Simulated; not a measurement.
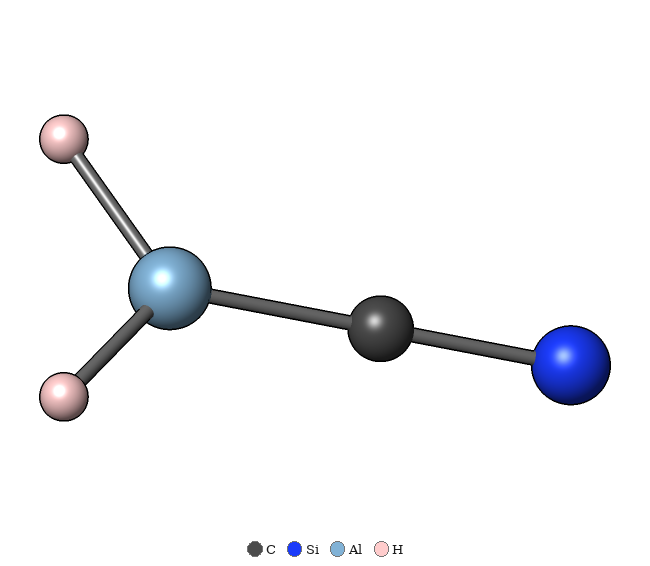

The picture shows a molecular structure as a ball-and-stick model. Every bond is drawn as one stick, whatever its order.

State: charge −1, singlet. Computed geometry: PBE-D4/def2-SVPD optimisation. No frequency run is at hand to confirm it as a minimum.

### Give the formula.

CH2AlSi(-), 5 atoms: 1 carbon, 2 hydrogen, 1 aluminium and 1 silicon.

### Count the bonded pairs by element.

2 Al–H, 1 C–Si, 1 C–Al. Sticks follow a distance rule.

The calculation behind this (5 atoms in its input) took 5.5 s of wall time on 2 threads of Arm Neoverse V1. The host was shared with other jobs. The program was a development build.
